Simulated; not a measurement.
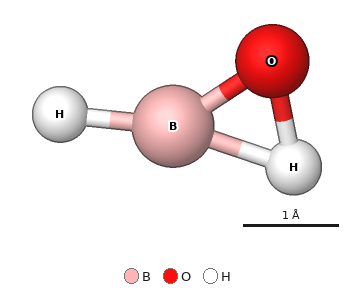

*The structure as given in the input (ball-and-stick view, seen at a tilt).*

Bond lengths as drawn: B–H 1.19 to 1.34 Å, B–O 1.29 Å and H–O 1.21 Å.

# Molecular dynamics, with input and output: BH2O (part 1 of 4)

System: BH2O, multiplicity 2.
Method: UKS BHLYP-D4/def2-SVPD.

It belongs to a series of runs on one base structure; here: dynamics from the highest image of the converged band.

What the program printed:
```
Engine: dft, aarch64-unknown-linux-gnu
Functional definition: BHLYP
  parameter a = 0.5
  exchange = (1 - a)*b88_x + a*exact_x
  correlation = lyp_c
520 factors; their error is unknown
mean field evaluation 1: about -2746.8146 eV, gradient 2.9e1 eV
mean field evaluation 2: about -2742.1593 eV, gradient 4.6e1 eV
mean field evaluation 4: about -2750.0545 eV, gradient 8.2e-1 eV
mean field evaluation 8: about -2750.0885 eV, gradient 2.1e-2 eV
mean field evaluation 16: about -2750.0885 eV, gradient 6.4e-5 eV
mean field -2750.08854508 eV, -101.0638899547 hartree, gradient 6.4e-5 eV, S^2 0.758317; 0 other end points of the search recorded, 0 dependent functions left out
the calculation of the forces begins
reference -2750.08868473 eV, -101.0638950866 hartree; 8, 7 occupied and 51, 52 virtual orbitals, 520 factors
md step     0: t =     0.00 fs  T =   300.0 K  F+E_penalty+E_count = -2750.11439770 eV  E_kin = 0.077556 eV  conserved = -2750.03684170 eV  (31 SCF iters)
these checks for a lower state are left out or cut short: starts, cluster_reference, orbital_swaps, neighbouring_geometries, increment
520 factors; their error is unknown
mean field -2750.08684167 eV, -101.0638273554 hartree, gradient 1.8e-5 eV, S^2 0.758471; 0 other end points of the search recorded, 0 dependent functions left out
the calculation of the forces begins
reference -2750.08698136 eV, -101.0638324892 hartree; 8, 7 occupied and 51, 52 virtual orbitals, 520 factors
md step     1: t =     0.50 fs  T =   294.1 K  F+E_penalty+E_count = -2750.11286570 eV  E_kin = 0.076042 eV  conserved = -2750.03682351 eV  (35 SCF iters)
[... from here on the SCF iterations and repeated set-up lines of each step are left out, up to the last step ...]
md step     2: t =     1.00 fs  T =   278.3 K  F+E_penalty+E_count = -2750.10872589 eV  E_kin = 0.071939 eV  conserved = -2750.03678699 eV  (35 SCF iters)
md step     3: t =     1.50 fs  T =   254.5 K  F+E_penalty+E_count = -2750.10253637 eV  E_kin = 0.065797 eV  conserved = -2750.03673896 eV  (36 SCF iters)
md step     4: t =     2.00 fs  T =   225.7 K  F+E_penalty+E_count = -2750.09504508 eV  E_kin = 0.058359 eV  conserved = -2750.03668649 eV  (37 SCF iters)
md step     5: t =     2.50 fs  T =   195.1 K  F+E_penalty+E_count = -2750.08707761 eV  E_kin = 0.050442 eV  conserved = -2750.03663593 eV  (36 SCF iters)
md step     6: t =     3.00 fs  T =   165.7 K  F+E_penalty+E_count = -2750.07943452 eV  E_kin = 0.042842 eV  conserved = -2750.03659257 eV  (36 SCF iters)
md step     7: t =     3.50 fs  T =   140.2 K  F+E_penalty+E_count = -2750.07280572 eV  E_kin = 0.036245 eV  conserved = -2750.03656027 eV  (37 SCF iters)
md step     8: t =     4.00 fs  T =   120.6 K  F+E_penalty+E_count = -2750.06770660 eV  E_kin = 0.031165 eV  conserved = -2750.03654143 eV  (36 SCF iters)
md step     9: t =     4.50 fs  T =   107.9 K  F+E_penalty+E_count = -2750.06443831 eV  E_kin = 0.027901 eV  conserved = -2750.03653688 eV  (36 SCF iters)
md step    10: t =     5.00 fs  T =   102.6 K  F+E_penalty+E_count = -2750.06307406 eV  E_kin = 0.026528 eV  conserved = -2750.03654583 eV  (36 SCF iters)
md step    11: t =     5.50 fs  T =   104.1 K  F+E_penalty+E_count = -2750.06347171 eV  E_kin = 0.026906 eV  conserved = -2750.03656595 eV  (36 SCF iters)
md step    12: t =     6.00 fs  T =   111.1 K  F+E_penalty+E_count = -2750.06531218 eV  E_kin = 0.028719 eV  conserved = -2750.03659341 eV  (36 SCF iters)
md step    13: t =     6.50 fs  T =   122.0 K  F+E_penalty+E_count = -2750.06816215 eV  E_kin = 0.031539 eV  conserved = -2750.03662298 eV  (36 SCF iters)
md step    14: t =     7.00 fs  T =   135.0 K  F+E_penalty+E_count = -2750.07155949 eV  E_kin = 0.034911 eV  conserved = -2750.03664810 eV  (36 SCF iters)
md step    15: t =     7.50 fs  T =   148.8 K  F+E_penalty+E_count = -2750.07511971 eV  E_kin = 0.038459 eV  conserved = -2750.03666103 eV  (34 SCF iters)
md step    16: t =     8.00 fs  T =   162.5 K  F+E_penalty+E_count = -2750.07865887 eV  E_kin = 0.042005 eV  conserved = -2750.03665354 eV  (35 SCF iters)
md step    17: t =     8.50 fs  T =   176.8 K  F+E_penalty+E_count = -2750.08232225 eV  E_kin = 0.045704 eV  conserved = -2750.03661817 eV  (31 SCF iters)
md step    18: t =     9.00 fs  T =   194.0 K  F+E_penalty+E_count = -2750.08670037 eV  E_kin = 0.050151 eV  conserved = -2750.03654963 eV  (35 SCF iters)
md step    19: t =     9.50 fs  T =   218.4 K  F+E_penalty+E_count = -2750.09291076 eV  E_kin = 0.056465 eV  conserved = -2750.03644625 eV  (35 SCF iters)
md step    20: t =    10.00 fs  T =   256.5 K  F+E_penalty+E_count = -2750.10262563 eV  E_kin = 0.066315 eV  conserved = -2750.03631094 eV  (35 SCF iters)
md step    21: t =    10.50 fs  T =   316.7 K  F+E_penalty+E_count = -2750.11803150 eV  E_kin = 0.081880 eV  conserved = -2750.03615192 eV  (35 SCF iters)
md step    22: t =    11.00 fs  T =   409.0 K  F+E_penalty+E_count = -2750.14171218 eV  E_kin = 0.105728 eV  conserved = -2750.03598374 eV  (35 SCF iters)
md step    23: t =    11.50 fs  T =   543.9 K  F+E_penalty+E_count = -2750.17644386 eV  E_kin = 0.140616 eV  conserved = -2750.03582816 eV  (35 SCF iters)
md step    24: t =    12.00 fs  T =   731.7 K  F+E_penalty+E_count = -2750.22488645 eV  E_kin = 0.189170 eV  conserved = -2750.03571622 eV  (35 SCF iters)
md step    25: t =    12.50 fs  T =   980.4 K  F+E_penalty+E_count = -2750.28914977 eV  E_kin = 0.253463 eV  conserved = -2750.03568687 eV  (35 SCF iters, 3 dispersion substeps)
md step    26: t =    13.00 fs  T =  1293.8 K  F+E_penalty+E_count = -2750.37024942 eV  E_kin = 0.334470 eV  conserved = -2750.03577942 eV  (35 SCF iters, 3 dispersion substeps)
md step    27: t =    13.50 fs  T =  1669.2 K  F+E_penalty+E_count = -2750.46754659 eV  E_kin = 0.431527 eV  conserved = -2750.03601943 eV  (35 SCF iters, 3 dispersion substeps)
md step    28: t =    14.00 fs  T =  2096.4 K  F+E_penalty+E_count = -2750.57836346 eV  E_kin = 0.541960 eV  conserved = -2750.03640312 eV  (35 SCF iters, 3 dispersion substeps)
md step    29: t =    14.50 fs  T =  2557.3 K  F+E_penalty+E_count = -2750.69799152 eV  E_kin = 0.661101 eV  conserved = -2750.03689038 eV  (35 SCF iters, 3 dispersion substeps)
md step    30: t =    15.00 fs  T =  3027.9 K  F+E_penalty+E_count = -2750.82020018 eV  E_kin = 0.782785 eV  conserved = -2750.03741477 eV  (36 SCF iters, 3 dispersion substeps)
md step    31: t =    15.50 fs  T =  3482.2 K  F+E_penalty+E_count = -2750.93813437 eV  E_kin = 0.900231 eV  conserved = -2750.03790315 eV  (37 SCF iters, 3 dispersion substeps)
md step    32: t =    16.00 fs  T =  3895.4 K  F+E_penalty+E_count = -2751.04533772 eV  E_kin = 1.007043 eV  conserved = -2750.03829506 eV  (38 SCF iters, 3 dispersion substeps)
md step    33: t =    16.50 fs  T =  4247.5 K  F+E_penalty+E_count = -2751.13662511 eV  E_kin = 1.098071 eV  conserved = -2750.03855413 eV  (38 SCF iters, 3 dispersion substeps)
md step    34: t =    17.00 fs  T =  4525.6 K  F+E_penalty+E_count = -2751.20862293 eV  E_kin = 1.169952 eV  conserved = -2750.03867087 eV  (39 SCF iters, 3 dispersion substeps)
md step    35: t =    17.50 fs  T =  4724.0 K  F+E_penalty+E_count = -2751.25991903 eV  E_kin = 1.221260 eV  conserved = -2750.03865884 eV  (37 SCF iters, 3 dispersion substeps)
md step    36: t =    18.00 fs  T =  4844.2 K  F+E_penalty+E_count = -2751.29086657 eV  E_kin = 1.252319 eV  conserved = -2750.03854761 eV  (40 SCF iters, 3 dispersion substeps)
md step    37: t =    18.50 fs  T =  4892.4 K  F+E_penalty+E_count = -2751.30315120 eV  E_kin = 1.264779 eV  conserved = -2750.03837256 eV  (42 SCF iters, 3 dispersion substeps)
md step    38: t =    19.00 fs  T =  4878.2 K  F+E_penalty+E_count = -2751.29927440 eV  E_kin = 1.261108 eV  conserved = -2750.03816652 eV  (39 SCF iters, 3 dispersion substeps)
md step    39: t =    19.50 fs  T =  4812.5 K  F+E_penalty+E_count = -2751.28208710 eV  E_kin = 1.244132 eV  conserved = -2750.03795489 eV  (40 SCF iters, 3 dispersion substeps)
md step    40: t =    20.00 fs  T =  4706.4 K  F+E_penalty+E_count = -2751.25444157 eV  E_kin = 1.216687 eV  conserved = -2750.03775483 eV  (40 SCF iters, 3 dispersion substeps)
md step    41: t =    20.50 fs  T =  4569.8 K  F+E_penalty+E_count = -2751.21896738 eV  E_kin = 1.181392 eV  conserved = -2750.03757570 eV  (41 SCF iters, 3 dispersion substeps)
md step    42: t =    21.00 fs  T =  4411.8 K  F+E_penalty+E_count = -2751.17795804 eV  E_kin = 1.140537 eV  conserved = -2750.03742101 eV  (42 SCF iters, 3 dispersion substeps)
md step    43: t =    21.50 fs  T =  4239.7 K  F+E_penalty+E_count = -2751.13333943 eV  E_kin = 1.096048 eV  conserved = -2750.03729116 eV  (42 SCF iters, 3 dispersion substeps)
md step    44: t =    22.00 fs  T =  4059.6 K  F+E_penalty+E_count = -2751.08668399 eV  E_kin = 1.049500 eV  conserved = -2750.03718436 eV  (41 SCF iters, 3 dispersion substeps)
md step    45: t =    22.50 fs  T =  3876.5 K  F+E_penalty+E_count = -2751.03924930 eV  E_kin = 1.002152 eV  conserved = -2750.03709766 eV  (41 SCF iters, 3 dispersion substeps)
md step    46: t =    23.00 fs  T =  3694.1 K  F+E_penalty+E_count = -2750.99202856 eV  E_kin = 0.955001 eV  conserved = -2750.03702804 eV  (40 SCF iters, 3 dispersion substeps)
md step    47: t =    23.50 fs  T =  3515.5 K  F+E_penalty+E_count = -2750.94580150 eV  E_kin = 0.908829 eV  conserved = -2750.03697266 eV  (40 SCF iters, 3 dispersion substeps)
md step    48: t =    24.00 fs  T =  3343.1 K  F+E_penalty+E_count = -2750.90117995 eV  E_kin = 0.864251 eV  conserved = -2750.03692906 eV  (41 SCF iters, 3 dispersion substeps)
md step    49: t =    24.50 fs  T =  3178.7 K  F+E_penalty+E_count = -2750.85864745 eV  E_kin = 0.821753 eV  conserved = -2750.03689461 eV  (40 SCF iters, 3 dispersion substeps)
md step    50: t =    25.00 fs  T =  3023.9 K  F+E_penalty+E_count = -2750.81859899 eV  E_kin = 0.781733 eV  conserved = -2750.03686629 eV  (41 SCF iters, 3 dispersion substeps)
md step    51: t =    25.50 fs  T =  2880.0 K  F+E_penalty+E_count = -2750.78138757 eV  E_kin = 0.744547 eV  conserved = -2750.03684070 eV  (41 SCF iters, 3 dispersion substeps)
md step    52: t =    26.00 fs  T =  2748.6 K  F+E_penalty+E_count = -2750.74737526 eV  E_kin = 0.710560 eV  conserved = -2750.03681477 eV  (41 SCF iters, 3 dispersion substeps)
md step    53: t =    26.50 fs  T =  2631.1 K  F+E_penalty+E_count = -2750.71697458 eV  E_kin = 0.680187 eV  conserved = -2750.03678720 eV  (39 SCF iters, 3 dispersion substeps)
md step    54: t =    27.00 fs  T =  2529.4 K  F+E_penalty+E_count = -2750.69065902 eV  E_kin = 0.653900 eV  conserved = -2750.03675921 eV  (36 SCF iters, 3 dispersion substeps)
md step    55: t =    27.50 fs  T =  2445.4 K  F+E_penalty+E_count = -2750.66892592 eV  E_kin = 0.632189 eV  conserved = -2750.03673681 eV  (39 SCF iters, 3 dispersion substeps)
md step    56: t =    28.00 fs  T =  2380.7 K  F+E_penalty+E_count = -2750.65218797 eV  E_kin = 0.615456 eV  conserved = -2750.03673195 eV  (38 SCF iters, 3 dispersion substeps)
md step    57: t =    28.50 fs  T =  2335.7 K  F+E_penalty+E_count = -2750.64057803 eV  E_kin = 0.603816 eV  conserved = -2750.03676178 eV  (37 SCF iters, 3 dispersion substeps)
md step    58: t =    29.00 fs  T =  2308.7 K  F+E_penalty+E_count = -2750.63369143 eV  E_kin = 0.596847 eV  conserved = -2750.03684490 eV  (39 SCF iters, 3 dispersion substeps)
md step    59: t =    29.50 fs  T =  2295.2 K  F+E_penalty+E_count = -2750.63033732 eV  E_kin = 0.593344 eV  conserved = -2750.03699312 eV  (40 SCF iters, 3 dispersion substeps)
md step    60: t =    30.00 fs  T =  2286.9 K  F+E_penalty+E_count = -2750.62841207 eV  E_kin = 0.591212 eV  conserved = -2750.03720020 eV  (38 SCF iters, 3 dispersion substeps)
md step    61: t =    30.50 fs  T =  2273.0 K  F+E_penalty+E_count = -2750.62505148 eV  E_kin = 0.587622 eV  conserved = -2750.03742913 eV  (38 SCF iters, 3 dispersion substeps)
md step    62: t =    31.00 fs  T =  2242.1 K  F+E_penalty+E_count = -2750.61723458 eV  E_kin = 0.579628 eV  conserved = -2750.03760659 eV  (37 SCF iters, 3 dispersion substeps)
md step    63: t =    31.50 fs  T =  2186.6 K  F+E_penalty+E_count = -2750.60290438 eV  E_kin = 0.565269 eV  conserved = -2750.03763552 eV  (37 SCF iters, 3 dispersion substeps)
md step    64: t =    32.00 fs  T =  2108.0 K  F+E_penalty+E_count = -2750.58239624 eV  E_kin = 0.544962 eV  conserved = -2750.03743441 eV  (38 SCF iters, 3 dispersion substeps)
md step    65: t =    32.50 fs  T =  2021.3 K  F+E_penalty+E_count = -2750.55955619 eV  E_kin = 0.522555 eV  conserved = -2750.03700127 eV  (38 SCF iters, 3 dispersion substeps)
md step    66: t =    33.00 fs  T =  1953.9 K  F+E_penalty+E_count = -2750.54160070 eV  E_kin = 0.505134 eV  conserved = -2750.03646650 eV  (40 SCF iters, 3 dispersion substeps)
md step    67: t =    33.50 fs  T =  1937.6 K  F+E_penalty+E_count = -2750.53697422 eV  E_kin = 0.500900 eV  conserved = -2750.03607415 eV  (39 SCF iters, 3 dispersion substeps)
md step    68: t =    34.00 fs  T =  1994.1 K  F+E_penalty+E_count = -2750.55157152 eV  E_kin = 0.515515 eV  conserved = -2750.03605665 eV  (38 SCF iters, 3 dispersion substeps)
md step    69: t =    34.50 fs  T =  2122.7 K  F+E_penalty+E_count = -2750.58523299 eV  E_kin = 0.548759 eV  conserved = -2750.03647370 eV  (37 SCF iters, 3 dispersion substeps)
md step    70: t =    35.00 fs  T =  2296.8 K  F+E_penalty+E_count = -2750.63093771 eV  E_kin = 0.593781 eV  conserved = -2750.03715665 eV  (38 SCF iters, 3 dispersion substeps)
md step    71: t =    35.50 fs  T =  2474.7 K  F+E_penalty+E_count = -2750.67757927 eV  E_kin = 0.639757 eV  conserved = -2750.03782192 eV  (38 SCF iters, 3 dispersion substeps)
md step    72: t =    36.00 fs  T =  2615.4 K  F+E_penalty+E_count = -2750.71437869 eV  E_kin = 0.676137 eV  conserved = -2750.03824201 eV  (38 SCF iters, 3 dispersion substeps)
md step    73: t =    36.50 fs  T =  2692.0 K  F+E_penalty+E_count = -2750.73426382 eV  E_kin = 0.695931 eV  conserved = -2750.03833238 eV  (34 SCF iters, 3 dispersion substeps)
md step    74: t =    37.00 fs  T =  2696.3 K  F+E_penalty+E_count = -2750.73519069 eV  E_kin = 0.697053 eV  conserved = -2750.03813747 eV  (38 SCF iters, 3 dispersion substeps)
md step    75: t =    37.50 fs  T =  2637.5 K  F+E_penalty+E_count = -2750.71960341 eV  E_kin = 0.681836 eV  conserved = -2750.03776699 eV  (37 SCF iters, 3 dispersion substeps)
md step    76: t =    38.00 fs  T =  2535.6 K  F+E_penalty+E_count = -2750.69283891 eV  E_kin = 0.655502 eV  conserved = -2750.03733740 eV  (37 SCF iters, 3 dispersion substeps)
md step    77: t =    38.50 fs  T =  2415.2 K  F+E_penalty+E_count = -2750.66133099 eV  E_kin = 0.624390 eV  conserved = -2750.03694121 eV  (37 SCF iters, 3 dispersion substeps)
md step    78: t =    39.00 fs  T =  2299.6 K  F+E_penalty+E_count = -2750.63112321 eV  E_kin = 0.594484 eV  conserved = -2750.03663911 eV  (37 SCF iters, 3 dispersion substeps)
md step    79: t =    39.50 fs  T =  2206.4 K  F+E_penalty+E_count = -2750.60685373 eV  E_kin = 0.570390 eV  conserved = -2750.03646406 eV  (37 SCF iters, 3 dispersion substeps)
md step    80: t =    40.00 fs  T =  2145.9 K  F+E_penalty+E_count = -2750.59118172 eV  E_kin = 0.554754 eV  conserved = -2750.03642811 eV  (37 SCF iters, 3 dispersion substeps)
md step    81: t =    40.50 fs  T =  2119.9 K  F+E_penalty+E_count = -2750.58456300 eV  E_kin = 0.548035 eV  conserved = -2750.03652796 eV  (37 SCF iters, 3 dispersion substeps)
md step    82: t =    41.00 fs  T =  2121.9 K  F+E_penalty+E_count = -2750.58529100 eV  E_kin = 0.548544 eV  conserved = -2750.03674741 eV  (37 SCF iters, 3 dispersion substeps)
md step    83: t =    41.50 fs  T =  2138.0 K  F+E_penalty+E_count = -2750.58976182 eV  E_kin = 0.552705 eV  conserved = -2750.03705669 eV  (36 SCF iters, 3 dispersion substeps)
md step    84: t =    42.00 fs  T =  2149.0 K  F+E_penalty+E_count = -2750.59297632 eV  E_kin = 0.555569 eV  conserved = -2750.03740756 eV  (37 SCF iters, 3 dispersion substeps)
md step    85: t =    42.50 fs  T =  2133.7 K  F+E_penalty+E_count = -2750.58933889 eV  E_kin = 0.551610 eV  conserved = -2750.03772938 eV  (36 SCF iters, 3 dispersion substeps)
md step    86: t =    43.00 fs  T =  2072.9 K  F+E_penalty+E_count = -2750.57380512 eV  E_kin = 0.535875 eV  conserved = -2750.03792999 eV  (35 SCF iters, 3 dispersion substeps)
md step    87: t =    43.50 fs  T =  1955.1 K  F+E_penalty+E_count = -2750.54333260 eV  E_kin = 0.505420 eV  conserved = -2750.03791264 eV  (35 SCF iters, 3 dispersion substeps)
md step    88: t =    44.00 fs  T =  1782.2 K  F+E_penalty+E_count = -2750.49834196 eV  E_kin = 0.460725 eV  conserved = -2750.03761695 eV  (35 SCF iters, 3 dispersion substeps)
md step    89: t =    44.50 fs  T =  1572.3 K  F+E_penalty+E_count = -2750.44355365 eV  E_kin = 0.406478 eV  conserved = -2750.03707561 eV  (36 SCF iters, 3 dispersion substeps)
md step    90: t =    45.00 fs  T =  1357.5 K  F+E_penalty+E_count = -2750.38737896 eV  E_kin = 0.350931 eV  conserved = -2750.03644790 eV  (36 SCF iters, 3 dispersion substeps)
md step    91: t =    45.50 fs  T =  1173.8 K  F+E_penalty+E_count = -2750.33943709 eV  E_kin = 0.303460 eV  conserved = -2750.03597671 eV  (36 SCF iters, 3 dispersion substeps)
md step    92: t =    46.00 fs  T =  1048.4 K  F+E_penalty+E_count = -2750.30689740 eV  E_kin = 0.271036 eV  conserved = -2750.03586139 eV  (32 SCF iters, 3 dispersion substeps)
md step    93: t =    46.50 fs  T =   987.9 K  F+E_penalty+E_count = -2750.29151330 eV  E_kin = 0.255383 eV  conserved = -2750.03613063 eV  (38 SCF iters, 3 dispersion substeps)
md step    94: t =    47.00 fs  T =   976.9 K  F+E_penalty+E_count = -2750.28917055 eV  E_kin = 0.252543 eV  conserved = -2750.03662723 eV  (37 SCF iters, 3 dispersion substeps)
md step    95: t =    47.50 fs  T =   986.6 K  F+E_penalty+E_count = -2750.29218368 eV  E_kin = 0.255066 eV  conserved = -2750.03711734 eV  (37 SCF iters, 3 dispersion substeps)
md step    96: t =    48.00 fs  T =   987.8 K  F+E_penalty+E_count = -2750.29279891 eV  E_kin = 0.255376 eV  conserved = -2750.03742330 eV  (37 SCF iters, 3 dispersion substeps)
md step    97: t =    48.50 fs  T =   961.2 K  F+E_penalty+E_count = -2750.28596324 eV  E_kin = 0.248479 eV  conserved = -2750.03748390 eV  (36 SCF iters, 3 dispersion substeps)
md step    98: t =    49.00 fs  T =   901.5 K  F+E_penalty+E_count = -2750.27039634 eV  E_kin = 0.233062 eV  conserved = -2750.03733430 eV  (37 SCF iters, 3 dispersion substeps)
md step    99: t =    49.50 fs  T =   816.6 K  F+E_penalty+E_count = -2750.24817345 eV  E_kin = 0.211120 eV  conserved = -2750.03705389 eV  (37 SCF iters, 3 dispersion substeps)
md step   100: t =    50.00 fs  T =   722.7 K  F+E_penalty+E_count = -2750.22355385 eV  E_kin = 0.186829 eV  conserved = -2750.03672508 eV  (37 SCF iters, 3 dispersion substeps)
md step   101: t =    50.50 fs  T =   639.3 K  F+E_penalty+E_count = -2750.20168793 eV  E_kin = 0.165273 eV  conserved = -2750.03641487 eV  (37 SCF iters, 3 dispersion substeps)
md step   102: t =    51.00 fs  T =   585.4 K  F+E_penalty+E_count = -2750.18751629 eV  E_kin = 0.151343 eV  conserved = -2750.03617362 eV  (37 SCF iters, 3 dispersion substeps)
md step   103: t =    51.50 fs  T =   575.9 K  F+E_penalty+E_count = -2750.18492049 eV  E_kin = 0.148882 eV  conserved = -2750.03603897 eV  (37 SCF iters, 3 dispersion substeps)
md step   104: t =    52.00 fs  T =   619.1 K  F+E_penalty+E_count = -2750.19608682 eV  E_kin = 0.160048 eV  conserved = -2750.03603855 eV  (35 SCF iters, 3 dispersion substeps)
md step   105: t =    52.50 fs  T =   715.1 K  F+E_penalty+E_count = -2750.22105658 eV  E_kin = 0.184869 eV  conserved = -2750.03618723 eV  (36 SCF iters, 3 dispersion substeps)
md step   106: t =    53.00 fs  T =   855.0 K  F+E_penalty+E_count = -2750.25751016 eV  E_kin = 0.221031 eV  conserved = -2750.03647888 eV  (35 SCF iters, 3 dispersion substeps)
md step   107: t =    53.50 fs  T =  1021.3 K  F+E_penalty+E_count = -2750.30090979 eV  E_kin = 0.264035 eV  conserved = -2750.03687434 eV  (35 SCF iters, 3 dispersion substeps)
md step   108: t =    54.00 fs  T =  1190.9 K  F+E_penalty+E_count = -2750.34517076 eV  E_kin = 0.307879 eV  conserved = -2750.03729205 eV  (35 SCF iters, 3 dispersion substeps)
md step   109: t =    54.50 fs  T =  1339.8 K  F+E_penalty+E_count = -2750.38398382 eV  E_kin = 0.346374 eV  conserved = -2750.03760964 eV  (34 SCF iters, 3 dispersion substeps)
```

The BHLYP-D4/def2-SVPD dynamics run behind this (4 atoms in its input) took 4.2 min (wall time) on one thread of Arm Neoverse V1, with a peak memory of 0.1 GiB. The command was `dft run input.yaml --threads 1 --pin off --max-ram 2048MiB --backend cpu --events-out ev --progress --plain --runs-dir out`. The host was shared, and the program was a development build.
